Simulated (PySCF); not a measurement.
Geometry relaxation, with input and output: C4H4F2O

The run: geometry relaxation of C4H4F2O. Method and program: PBE0-D3(BJ)/def2-SVP geometry optimisation, gas phase (PySCF 2.14.0).

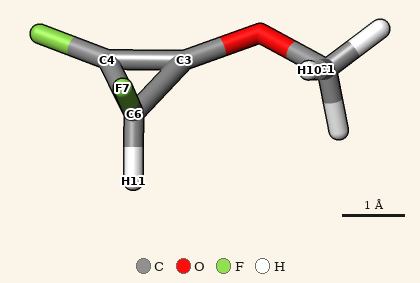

**Figure 1.** The starting structure (stick view, seen at a tilt; atoms are numbered from 1 in the order of the input).

Results in brief

```json
{"quantity": "outcome", "value": "converged"}
{"quantity": "total energy", "value": "−428.850249 hartree"}
{"quantity": "dipole moment", "value": "2.87 D"}
{"quantity": "point group", "value": "C1"}
{"quantity": "hardware", "value": "1 CPU thread, shared host"}
{"quantity": "wall time", "value": "43 s"}
{"quantity": "peak memory", "value": "0.5 GiB"}
```

Input file
```
{"job": {"xc": "PBE0", "basis": "def2-SVP", "d3": "d3bj", "grid": 1, "shake": 0.01, "kind": "geom"}, "charge": 0, "multiplicity": 1}
C      1.838200    -0.175150    -0.280230
O      0.906790     0.936280    -0.159210
C     -0.381810     0.614280    -0.092180
C     -1.592390     0.933200     0.016300
F     -2.573420     1.845990     0.094370
C     -1.347570    -0.510420    -0.007280
F     -1.404570    -1.238570     1.180580
H      2.820050     0.256200    -0.067400
H      1.800460    -0.539520    -1.284310
H      1.571210    -0.950330     0.429610
H     -1.598840    -1.197780    -0.806000
```

The first line tells a small driver script what to run in PySCF; the rest is the geometry in Å.

Run as:
```bash
OMP_NUM_THREADS=1 python <driver script> task.json out
```

Log
```
step   0  E = -428.84328174  max force = 0.094370
step   1  E = -428.84499640  max force = 0.049050
step   2  E = -428.84845603  max force = 0.012491
step   3  E = -428.84983003  max force = 0.006736
step   4  E = -428.85015146  max force = 0.003661
step   5  E = -428.85019664  max force = 0.001566
step   6  E = -428.85022484  max force = 0.001203
step   7  E = -428.85023969  max force = 0.000674
step   8  E = -428.85024942  max force = 0.000294
optimisation converged
```

Trajectory as extended XYZ (Å, eV, eV/Å), 9 frames, from step=0 to step=8
```
11
Properties=species:S:1:pos:R:3:forces:R:3 step=0 energy=-11669.42008
C     1.8382   -0.1752   -0.2802   -0.8772   1.6273   0.6381
O     0.9068    0.9363   -0.1592   -0.0814  -0.5818   0.0060
C    -0.3818    0.6143   -0.0922    4.4354  -0.9242  -0.3488
C    -1.5924    0.9332    0.0163   -4.8527   1.0674   0.2764
F    -2.5734    1.8460    0.0944    1.1673  -0.8085  -0.0640
C    -1.3476   -0.5104   -0.0073    0.1008   0.6907   1.0215
F    -1.4046   -1.2386    1.1806    0.0356   0.2209  -0.3114
H     2.8201    0.2562   -0.0674    0.1009  -0.0979   0.0594
H     1.8005   -0.5395   -1.2843    0.0731  -0.5372  -1.0360
H     1.5712   -0.9503    0.4296   -0.0028  -0.4175   0.3514
H    -1.5988   -1.1978   -0.8060   -0.0990  -0.2392  -0.5926
11
Properties=species:S:1:pos:R:3:forces:R:3 step=1 energy=-11669.46674
C     1.7073   -0.5003   -0.3334    0.0697  -0.2620  -0.1443
O     1.0781    0.7439   -0.0993   -0.2829   0.1170   0.0410
C    -0.2338    0.6972   -0.0230   -1.3200  -0.2348  -0.3040
C    -1.4382    1.2056    0.1642    2.5222   0.7256   0.1311
F    -1.9928    2.3227    0.5338   -1.0899   0.1837   0.0310
C    -1.4178   -0.2144   -0.0677    0.1263  -0.6514  -0.0134
F    -1.5435   -1.0939    0.9938   -0.1570  -0.1577   0.0572
H     2.7751   -0.3300   -0.1750    0.1539  -0.0460   0.0212
H     1.5552   -0.8529   -1.3741   -0.0579   0.1165   0.2241
H     1.3450   -1.2672    0.3748    0.0153   0.0918  -0.0959
H    -1.8123   -0.7353   -0.9612    0.0201   0.1173   0.0520
11
Properties=species:S:1:pos:R:3:forces:R:3 step=2 energy=-11669.56088
C     1.7148   -0.5038   -0.3422   -0.0194  -0.0439  -0.0931
O     1.0905    0.7457   -0.0961    0.0707   0.1814   0.0930
C    -0.2191    0.7083   -0.0071   -0.2339  -0.5663   0.0594
C    -1.4042    1.2277    0.1801    0.6423   0.3527   0.3548
F    -2.0671    2.3161    0.4929   -0.2546  -0.2748  -0.2063
C    -1.3852   -0.2154   -0.0323   -0.4965  -0.1407  -0.2463
F    -1.6242   -1.1164    0.9959    0.3169   0.3201   0.0830
H     2.7932   -0.3581   -0.2029   -0.0356   0.0367   0.0149
H     1.5276   -0.8393   -1.3759    0.0001   0.0013   0.0360
H     1.3495   -1.2681    0.3616    0.0045   0.0056   0.0039
H    -1.7534   -0.7212   -0.9413    0.0056   0.1279  -0.0993
11
Properties=species:S:1:pos:R:3:forces:R:3 step=3 energy=-11669.59827
C     1.7206   -0.5092   -0.3447   -0.0129   0.0942   0.0284
O     1.0890    0.7299   -0.0568    0.1869   0.0251   0.0369
C    -0.2213    0.6846    0.0060    0.1917   0.0052  -0.1749
C    -1.3885    1.2346    0.1766   -0.3464   0.1060   0.1525
F    -2.1204    2.2916    0.4546    0.1943  -0.2656  -0.1390
C    -1.3972   -0.2122   -0.0396   -0.0022   0.2205   0.2298
F    -1.5742   -1.0637    1.0383   -0.1112  -0.0764  -0.1494
H     2.7982   -0.3692   -0.1845   -0.0874   0.0297  -0.0049
H     1.5406   -0.7986   -1.3890    0.0202  -0.0524  -0.1015
H     1.3452   -1.2996    0.3208   -0.0084  -0.0461   0.0551
H    -1.7696   -0.7127   -0.9491   -0.0245  -0.0402   0.0669
11
Properties=species:S:1:pos:R:3:forces:R:3 step=4 energy=-11669.60702
C     1.7280   -0.5077   -0.3481    0.0142   0.0350   0.0236
O     1.0940    0.7284   -0.0605    0.0237  -0.0344  -0.0080
C    -0.2173    0.6749    0.0083    0.0450   0.0419  -0.0520
C    -1.3825    1.2321    0.1804   -0.1045   0.0214   0.1883
F    -2.1029    2.2941    0.4401    0.0367  -0.0494  -0.0802
C    -1.4085   -0.2098   -0.0261   -0.0085  -0.0139  -0.0310
F    -1.6181   -1.0763    1.0316   -0.0073   0.0506  -0.0103
H     2.8014   -0.3513   -0.1899    0.0102  -0.0176  -0.0077
H     1.5530   -0.8075   -1.3930   -0.0033  -0.0054  -0.0187
H     1.3643   -1.2987    0.3260    0.0012  -0.0074   0.0072
H    -1.7889   -0.7026   -0.9359   -0.0074  -0.0208  -0.0112
11
Properties=species:S:1:pos:R:3:forces:R:3 step=5 energy=-11669.60825
C     1.7321   -0.5084   -0.3498   -0.0159   0.0097   0.0018
O     1.0968    0.7257   -0.0568   -0.0028  -0.0259   0.0003
C    -0.2155    0.6733    0.0118    0.0054   0.0173  -0.0184
C    -1.3819    1.2306    0.1842    0.0354  -0.0235   0.0805
F    -2.1027    2.2928    0.4301   -0.0158   0.0312  -0.0507
C    -1.4100   -0.2095   -0.0235   -0.0488   0.0154  -0.0151
F    -1.6411   -1.0628    1.0389    0.0308  -0.0168  -0.0044
H     2.8058   -0.3533   -0.1940    0.0109  -0.0024  -0.0013
H     1.5555   -0.8050   -1.3963   -0.0033   0.0004   0.0089
H     1.3708   -1.3029    0.3223    0.0034   0.0030  -0.0032
H    -1.7876   -0.7048   -0.9339    0.0007  -0.0085   0.0016
11
Properties=species:S:1:pos:R:3:forces:R:3 step=6 energy=-11669.60901
C     1.7310   -0.5111   -0.3494   -0.0182  -0.0108  -0.0094
O     1.0984    0.7233   -0.0540   -0.0214   0.0027  -0.0004
C    -0.2145    0.6746    0.0157    0.0005  -0.0001  -0.0146
C    -1.3805    1.2338    0.1867    0.0446  -0.0618   0.0473
F    -2.1026    2.2978    0.4164   -0.0232   0.0587  -0.0180
C    -1.4112   -0.2063   -0.0201    0.0150   0.0029  -0.0417
F    -1.6387   -1.0630    1.0396    0.0014  -0.0092   0.0205
H     2.8062   -0.3590   -0.1984   -0.0001   0.0079   0.0006
H     1.5497   -0.8067   -1.3956    0.0000  -0.0013   0.0140
H     1.3714   -1.3058    0.3234    0.0004   0.0055  -0.0036
H    -1.7869   -0.7022   -0.9314    0.0011   0.0056   0.0052
11
Properties=species:S:1:pos:R:3:forces:R:3 step=7 energy=-11669.60942
C     1.7281   -0.5143   -0.3496    0.0118  -0.0179  -0.0018
O     1.0997    0.7220   -0.0566   -0.0168   0.0173  -0.0072
C    -0.2124    0.6753    0.0171   -0.0200   0.0024   0.0008
C    -1.3771    1.2358    0.1912    0.0169  -0.0347   0.0160
F    -2.0984    2.3037    0.4095   -0.0062   0.0277  -0.0027
C    -1.4104   -0.2039   -0.0185    0.0275   0.0053  -0.0279
F    -1.6373   -1.0626    1.0398   -0.0066  -0.0056   0.0142
H     2.8043   -0.3623   -0.2056   -0.0022  -0.0003  -0.0024
H     1.5403   -0.8154   -1.3928   -0.0011  -0.0011   0.0046
H     1.3716   -1.3050    0.3293   -0.0011   0.0020  -0.0004
H    -1.7860   -0.6977   -0.9309   -0.0023   0.0050   0.0069
11
Properties=species:S:1:pos:R:3:forces:R:3 step=8 energy=-11669.60968
C     1.7263   -0.5181   -0.3499    0.0094  -0.0116   0.0058
O     1.1001    0.7217   -0.0658    0.0017   0.0126  -0.0134
C    -0.2114    0.6765    0.0155   -0.0118  -0.0074   0.0132
C    -1.3742    1.2378    0.1973   -0.0043   0.0077  -0.0029
F    -2.0923    2.3094    0.4121    0.0053  -0.0083   0.0038
C    -1.4102   -0.2010   -0.0185    0.0151   0.0033  -0.0108
F    -1.6352   -1.0641    1.0372   -0.0042   0.0015   0.0037
H     2.8038   -0.3645   -0.2169   -0.0035   0.0016  -0.0018
H     1.5296   -0.8316   -1.3875   -0.0022  -0.0001  -0.0029
H     1.3754   -1.3006    0.3412   -0.0014   0.0006   0.0013
H    -1.7896   -0.6901   -0.9317   -0.0041   0.0002   0.0039
```

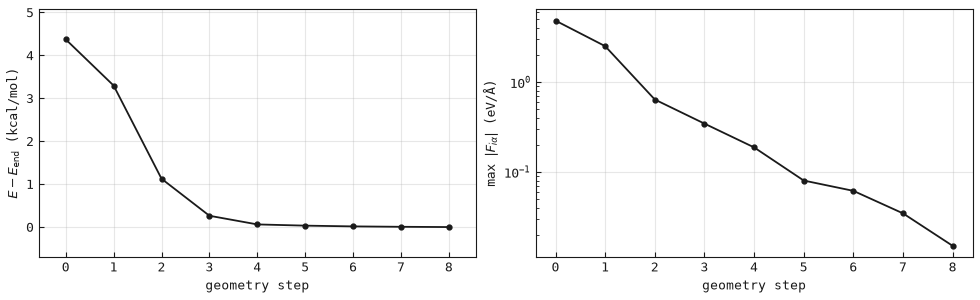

**Figure 2.** Progress of the relaxation, step by step (steps are counted from 0).

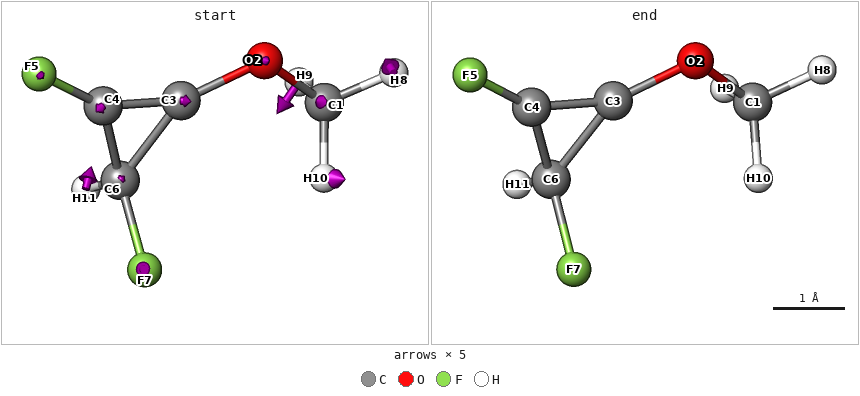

**Figure 3.** Before (left) and after (right) the relaxation, at one scale (ball-and-stick view, seen at a tilt). The pink arrows give the displacements, magnified 5 times. H9 moves most after the best rigid fit: 0.11 Å. Largest moves by element: H 0.11 Å, F 0.05 Å, C 0.04 Å, O 0.02 Å. Distances before and after: C3–C4 1.257 → 1.304 Å, C1–O2 1.455 → 1.418 Å, C4–F5 1.342 → 1.308 Å, C1–H9 1.069 → 1.102 Å. Among the angles that change: F5–C4–C6 142.5° → 145.2°, O2–C1–H9 108.4° → 111.0°, H8–C1–H10 112.1° → 109.7°. Over 8 geometry steps the energy falls by 4.37 kcal/mol. Largest force component: 4.9 eV/Å at the start, 0.015 eV/Å at the end. (Atoms are counted from 1 in the order of the input.)

Hardware used: one thread of Arm Neoverse V1. The machine was shared with other jobs.
